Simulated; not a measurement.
# TiAs (zincblende): response to moved atoms and strain, part 2 of 2

Aim: move atoms of TiAs (zincblende) or strain its cell, and read the forces, the stress and the rise in energy. The cell was built by placing the elements on the sites of a structure type; the runs don't test whether it is the stable form.

DFT PBE, scalar-relativistic, plane waves, PAW.

## Step 4: Strain e2 = +0.02, atoms carried along

Contents of input.yaml:

```yaml
crystal:
  lattice:
    - [0.0, 2.9383907763, 2.8807752709]
    - [2.8807752709, 0.0, 2.8807752709]
    - [2.8807752709, 2.9383907763, 0.0]
  atoms:
    - { symbol: Ti, position: [0.0, 0.0, 0.0] }
    - { symbol: As, position: [0.25, 0.25, 0.25] }
basis:
  ecutwfc: 420
  ecutrho_ratio: 4
kpoints:
  mp_grid: { grid: [12, 12, 12] }
hamiltonian:
  xc: pbe
scf:
  occupations: { method: gaussian, width: 0.05 }
output:
  forces: true
  stress: true
  eigenvalues: true
```

Launch:

```
> dft run input.yaml --threads 2 --pin off --max-ram 2662MiB --backend cpu --events-out ev --progress --plain --runs-dir out
```

Standard output, cut to the lines that bear on the results:

```text
Warning: RAYON_NUM_THREADS=2 ignored (pool sized by the plan → 2); use --threads N
[...]
Pseudopotentials: kind: paw
Pseudopotential: Ti, paw, valence charge 12, recommended cutoff 420 eV (normal), Ti.paw
Pseudopotential: As, paw, valence charge 15, recommended cutoff 420 eV (normal), As.paw
Functional definition: PBE
[...]
Crystal: 2 atoms, lattice volume = 48.771 Å³
Basis set: ecut = 420 eV, 941 PW (Γ), exchange–correlation on 60×60×60 points (8 copies of the dense FFT grid, shifted against one another)
Bands: 18, of which v1, the nominal top of the filled ones, is band 14 counted from 1 (13 counted from 0)
Symmetry: 8 space group operations
Space group: I-4m2 (ITA 119), of the structure as read, at distance tolerance 3.7e-5 Å
k-points: 163 of 1728 (time reversal used)
[...]
SCF iter   1: F=—  HF=-7356.375650 eV  |F-HF|=—  |Δ(HF+E_count)|=         —  Δρ=4.39e-3  dr2=1.04e-2  ethr=1.77e-3  ⟨swp⟩=5.8  Hψ=12626  notcnv=0
[...]
SCF iter   7: F=-7356.375136 eV  HF=-7356.375136 eV  |F-HF|=2.09e-9  |Δ(HF+E_count)|=   2.17e-7  Δρ=8.05e-6  dr2=5.54e-8  ethr=3.70e-10  ⟨swp⟩=5.3  Hψ=12067  notcnv=0
[...]
SCF converged after 7 iterations
Free energy (F): -7356.375136 eV
[...]
E sigma→0 (E₀):  -7356.373764 eV
Entropy (-TS):   -0.002745 eV (-1.373 meV/atom)
Fermi energy:    8.589671 eV
[...]
--- Forces (eV/Å), atoms counted from 1 ---
  atom   1  Ti     0.00000000     0.00000000    -0.00000000
  atom   2  As    -0.00000000    -0.00000000    -0.00000000
[...]
--- Stress (GPa, compression-positive) ---
       -1.251030      -0.000000       0.000000
       -0.000000      -1.709774      -0.000000
        0.000000      -0.000000      -1.251030
  P = ⅓ Tr σ = -1.4039 GPa (-14.039 kbar)
--- Band table (eV; the first three rows and the last of 163) ---
  k-point 0: bands = ["-49.0661", "-26.4281", "-26.4279", "-26.4279", "-26.3840", "-26.3830", "-25.2896", "-25.2896", "-25.2813", "-2.8318", "6.0780", "6.1131", "6.1131", "8.9294", "8.9961", "11.3356", "12.9256", "12.9984"]
[...]
```

Wall time 6.4 s (2 threads of Arm Neoverse V2, shared host); peak memory 0.44 GiB.

In short: volume 24.385 Å³/atom, pressure -1.40 GPa, metallic.

## Step 5: Strain e6 = +0.03, atoms carried along

Changes to input.yaml since step 4:

```diff
@@ -2,5 +2,5 @@
   lattice:
-    - [0.0, 2.9383907763, 2.8807752709]
-    - [2.8807752709, 0.0, 2.8807752709]
-    - [2.8807752709, 2.9383907763, 0.0]
+    - [0.0432116291, 2.8807752709, 2.8807752709]
+    - [2.8807752709, 0.0432116291, 2.8807752709]
+    - [2.9239869, 2.9239869, 0.0]
   atoms:
```

Launch:

```
> dft run input.yaml --threads 2 --pin off --max-ram 2662MiB --backend cpu --events-out ev --progress --plain --runs-dir out
```

Standard output, cut to the lines that bear on the results:

```text
Warning: RAYON_NUM_THREADS=2 ignored (pool sized by the plan → 2); use --threads N
[...]
Pseudopotentials: kind: paw
Pseudopotential: Ti, paw, valence charge 12, recommended cutoff 420 eV (normal), Ti.paw
Pseudopotential: As, paw, valence charge 15, recommended cutoff 420 eV (normal), As.paw
Functional definition: PBE
[...]
Crystal: 2 atoms, lattice volume = 47.804 Å³
Basis set: ecut = 420 eV, 941 PW (Γ), exchange–correlation on 60×60×60 points (8 copies of the dense FFT grid, shifted against one another)
Bands: 18, of which v1, the nominal top of the filled ones, is band 14 counted from 1 (13 counted from 0)
Symmetry: 4 space group operations
Space group: Imm2 (ITA 44), of the structure as read, at distance tolerance 3.6e-5 Å
k-points: 280 of 1728 (time reversal used)
[...]
SCF iter   1: F=—  HF=-7356.373371 eV  |F-HF|=—  |Δ(HF+E_count)|=         —  Δρ=4.02e-3  dr2=8.37e-3  ethr=1.77e-3  ⟨swp⟩=5.7  Hψ=21768  notcnv=0
[...]
SCF iter   7: F=-7356.373110 eV  HF=-7356.373110 eV  |F-HF|=3.15e-9  |Δ(HF+E_count)|=   2.93e-7  Δρ=4.49e-6  dr2=8.20e-9  ethr=3.70e-10  ⟨swp⟩=5.2  Hψ=20048  notcnv=0
[...]
SCF converged after 7 iterations
Free energy (F): -7356.373110 eV
[...]
E sigma→0 (E₀):  -7356.371782 eV
Entropy (-TS):   -0.002655 eV (-1.328 meV/atom)
Fermi energy:    8.828710 eV
[...]
--- Forces (eV/Å), atoms counted from 1 ---
  atom   1  Ti     0.00000000    -0.00000000     0.33228408
  atom   2  As    -0.00000000    -0.00000000    -0.33226892
[...]
--- Stress (GPa, compression-positive) ---
        0.087275      -1.585367      -0.000000
       -1.585367       0.087275       0.000000
       -0.000000       0.000000       0.113917
  P = ⅓ Tr σ = 0.0962 GPa (0.962 kbar)
--- Band table (eV; the first three rows and the last of 280) ---
  k-point 0: bands = ["-48.7862", "-26.1978", "-26.1939", "-26.1901", "-26.1458", "-26.1458", "-25.0176", "-25.0082", "-24.9987", "-2.6638", "6.2629", "6.3015", "6.3475", "9.2166", "9.2194", "11.6606", "13.2908", "13.3372"]
[...]
```

It took 10 s on 2 threads of Arm Neoverse V2, shared host; peak memory 0.53 GiB.

Read off: volume 23.902 Å³/atom, pressure 0.10 GPa, a metal on this mesh.

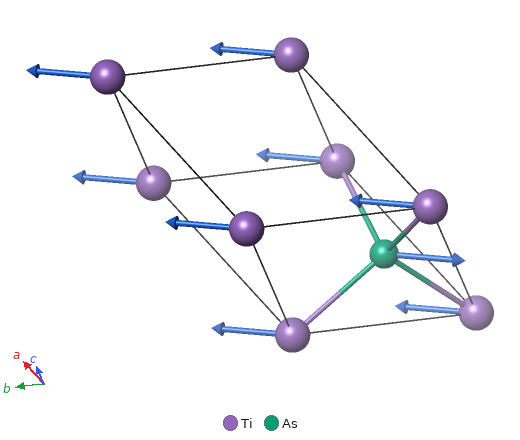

Forces on the atoms; the longest arrow is 0.33 eV/Å.

## Step 6: All atoms moved at random (σ = 0.06 Å), cell strained at random (1 %)

Contents of input.yaml:

```yaml
crystal:
  lattice:
    - [-0.0610614121, 2.9203543396, 2.906649707]
    - [2.853238743, -0.0435578444, 2.8891461394]
    - [2.8132679205, 2.8628799494, -0.0035870219]
  atoms:
    - { symbol: Ti, position: [-0.0027545801, 0.0105549445, -0.0036696581] }
    - { symbol: As, position: [0.2527545801, 0.2394450555, 0.2536696581] }
basis:
  ecutwfc: 420
  ecutrho_ratio: 4
kpoints:
  mp_grid: { grid: [12, 12, 12] }
hamiltonian:
  xc: pbe
scf:
  occupations: { method: gaussian, width: 0.05 }
output:
  forces: true
  stress: true
  eigenvalues: true
```

Launch:

```
> dft run input.yaml --threads 2 --pin off --max-ram 2662MiB --backend cpu --events-out ev --progress --plain --runs-dir out
```

Standard output, cut to the lines that bear on the results:

```text
Warning: RAYON_NUM_THREADS=2 ignored (pool sized by the plan → 2); use --threads N
[...]
Pseudopotentials: kind: paw
Pseudopotential: Ti, paw, valence charge 12, recommended cutoff 420 eV (normal), Ti.paw
Pseudopotential: As, paw, valence charge 15, recommended cutoff 420 eV (normal), As.paw
Functional definition: PBE
[...]
Crystal: 2 atoms, lattice volume = 48.370 Å³
Basis set: ecut = 420 eV, 937 PW (Γ), exchange–correlation on 60×60×54 points (8 copies of the dense FFT grid, shifted against one another)
Bands: 18, of which v1, the nominal top of the filled ones, is band 14 counted from 1 (13 counted from 0)
Symmetry: 1 space group operations
Space group: P1 (ITA 1), of the structure as read, at distance tolerance 3.6e-5 Å
k-points: 868 of 1728 (time reversal used)
[...]
SCF iter   1: F=—  HF=-7356.338551 eV  |F-HF|=—  |Δ(HF+E_count)|=         —  Δρ=4.46e-3  dr2=9.98e-3  ethr=1.77e-3  ⟨swp⟩=5.8  Hψ=67466  notcnv=0
[...]
SCF iter   7: F=-7356.338169 eV  HF=-7356.338169 eV  |F-HF|=4.75e-9  |Δ(HF+E_count)|=   2.25e-7  Δρ=8.43e-6  dr2=5.67e-8  ethr=3.70e-10  ⟨swp⟩=5.3  Hψ=65153  notcnv=0
[...]
SCF converged after 7 iterations
Free energy (F): -7356.338169 eV
[...]
E sigma→0 (E₀):  -7356.336796 eV
Entropy (-TS):   -0.002745 eV (-1.373 meV/atom)
Fermi energy:    8.680804 eV
[...]
--- Forces (eV/Å), atoms counted from 1 ---
  atom   1  Ti    -0.21057515     0.17391104    -0.71233503
  atom   2  As     0.21057389    -0.17390889     0.71232498
[...]
--- Stress (GPa, compression-positive) ---
       -0.256431       3.305721      -0.807774
        3.305721      -0.576137       1.044159
       -0.807774       1.044159      -0.487748
  P = ⅓ Tr σ = -0.4401 GPa (-4.401 kbar)
--- Band table (eV; the first three rows and the last of 868) ---
  k-point 0: bands = ["-48.9460", "-26.3435", "-26.3362", "-26.3290", "-26.2897", "-26.2889", "-25.1884", "-25.1648", "-25.1493", "-2.7672", "6.0992", "6.1807", "6.2621", "9.0454", "9.0951", "11.4362", "12.9305", "13.1769"]
[...]
```

Run time: 34 s. Hardware: 2 threads of Arm Neoverse V2, shared host; peak memory 0.97 GiB.

Result: volume 24.185 Å³/atom, pressure -0.44 GPa, a metal on this mesh.

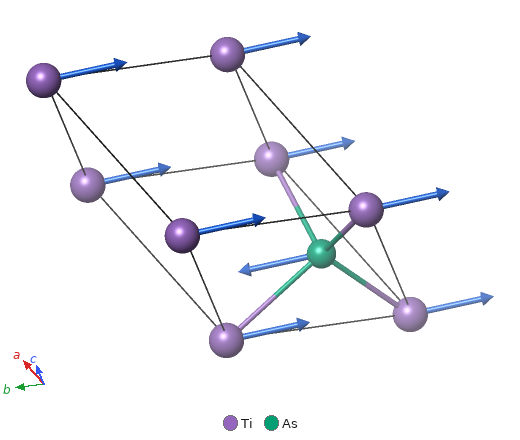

Forces on the atoms; the longest arrow is 0.76 eV/Å.

## Step 7: All atoms moved at random (σ = 0.06 Å), cell strained at random (1 %)

Contents of input.yaml:

```yaml
crystal:
  lattice:
    - [-0.0118429683, 2.8754758402, 2.8605517735]
    - [2.8830744276, -0.0307195896, 2.8794283948]
    - [2.8231348082, 2.8344128421, 0.0292200298]
  atoms:
    - { symbol: Ti, position: [0.0161325309, -0.0029480751, -0.013193592] }
    - { symbol: As, position: [0.2338674691, 0.2529480751, 0.263193592] }
basis:
  ecutwfc: 420
  ecutrho_ratio: 4
kpoints:
  mp_grid: { grid: [12, 12, 12] }
hamiltonian:
  xc: pbe
scf:
  occupations: { method: gaussian, width: 0.05 }
output:
  forces: true
  stress: true
  eigenvalues: true
```

Launch:

```
> dft run input.yaml --threads 2 --pin off --max-ram 2662MiB --backend cpu --events-out ev --progress --plain --runs-dir out
```

Standard output, cut to the lines that bear on the results:

```text
Warning: RAYON_NUM_THREADS=2 ignored (pool sized by the plan → 2); use --threads N
[...]
Pseudopotentials: kind: paw
Pseudopotential: Ti, paw, valence charge 12, recommended cutoff 420 eV (normal), Ti.paw
Pseudopotential: As, paw, valence charge 15, recommended cutoff 420 eV (normal), As.paw
Functional definition: PBE
[...]
Crystal: 2 atoms, lattice volume = 46.853 Å³
Basis set: ecut = 420 eV, 923 PW (Γ), exchange–correlation on 60×60×54 points (8 copies of the dense FFT grid, shifted against one another)
Bands: 18, of which v1, the nominal top of the filled ones, is band 14 counted from 1 (13 counted from 0)
Symmetry: 1 space group operations
Space group: P1 (ITA 1), of the structure as read, at distance tolerance 3.6e-5 Å
k-points: 868 of 1728 (time reversal used)
[...]
SCF iter   1: F=—  HF=-7356.280460 eV  |F-HF|=—  |Δ(HF+E_count)|=         —  Δρ=4.11e-3  dr2=7.27e-3  ethr=1.77e-3  ⟨swp⟩=5.8  Hψ=68355  notcnv=0
[...]
SCF iter   7: F=-7356.280511 eV  HF=-7356.280511 eV  |F-HF|=3.55e-9  |Δ(HF+E_count)|=   2.56e-7  Δρ=4.96e-6  dr2=9.29e-9  ethr=3.70e-10  ⟨swp⟩=5.0  Hψ=59649  notcnv=0
[...]
SCF converged after 7 iterations
Free energy (F): -7356.280511 eV
[...]
E sigma→0 (E₀):  -7356.279322 eV
Entropy (-TS):   -0.002377 eV (-1.189 meV/atom)
Fermi energy:    9.064972 eV
[...]
--- Forces (eV/Å), atoms counted from 1 ---
  atom   1  Ti     0.87350997     0.29277533    -0.98134427
  atom   2  As    -0.87350930    -0.29277072     0.98133215
[...]
--- Stress (GPa, compression-positive) ---
        2.199580       4.639905      -0.883291
        4.639906       2.735397      -4.182336
       -0.883292      -4.182336       2.419670
  P = ⅓ Tr σ = 2.4515 GPa (24.515 kbar)
--- Band table (eV; the first three rows and the last of 868) ---
  k-point 0: bands = ["-48.4920", "-25.9823", "-25.9603", "-25.9535", "-25.9118", "-25.9107", "-24.7373", "-24.7201", "-24.6884", "-2.4981", "6.4097", "6.4658", "6.6514", "9.4666", "9.4940", "11.9425", "13.4085", "13.7688"]
[...]
```

Wall time 31 s (2 threads of Arm Neoverse V2, shared host); peak memory 0.95 GiB.

This gives: volume 23.427 Å³/atom, pressure 2.45 GPa, metallic.

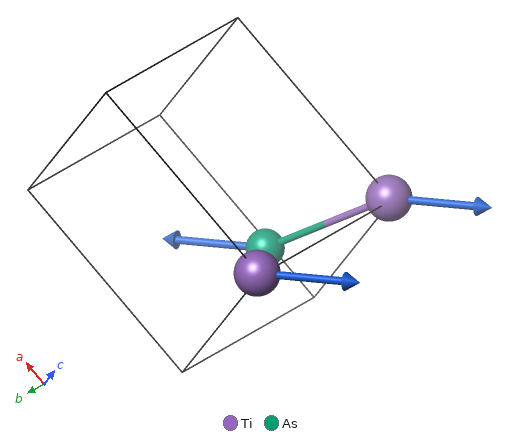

Forces on the atoms; the longest arrow is 1.35 eV/Å.

## Step 8: Results

The summary covers parts 1 to 2.

| change | change of free energy (meV/atom) | largest force (eV/Å) | largest change of stress (GPa) |
| --- | --- | --- | --- |
| atom 2 (As) moved 0.2 Å along z | 82.06 | 1.628 | 7.65 |
| atom 1 (Ti) moved 0.08 Å along z | 13.16 | 0.656 | 2.99 |
| strain e2 = +0.02, atoms carried along | 2.54 | 0.000 | 1.73 |
| strain e6 = +0.03, atoms carried along | 3.55 | 0.332 | 1.59 |
| all atoms moved at random (σ = 0.06 Å), cell strained at random (1 %) | 21.02 | 0.763 | 3.31 |
| all atoms moved at random (σ = 0.06 Å), cell strained at random (1 %) | 49.85 | 1.346 | 4.64 |

Moving atom 2 by 0.20 Å meets a restoring force of 1.628 eV/Å along the move, a force constant of about 8.1 eV/Å². Moving atom 1 by 0.08 Å meets a restoring force of 0.656 eV/Å along the move, a force constant of about 8.2 eV/Å². The strain e2 = +0.02 changes that stress component by -1.73 GPa (compression positive), a ratio of 86 GPa; that is a secant over a finite strain with the atoms carried along, not the elastic constant. The strain e6 = +0.03 changes that stress component by -1.59 GPa (compression positive), a ratio of 53 GPa; that is a secant over a finite strain with the atoms carried along, not the elastic constant. No change lowers the energy by more than 0.5 meV/atom; other distortions weren't tried.
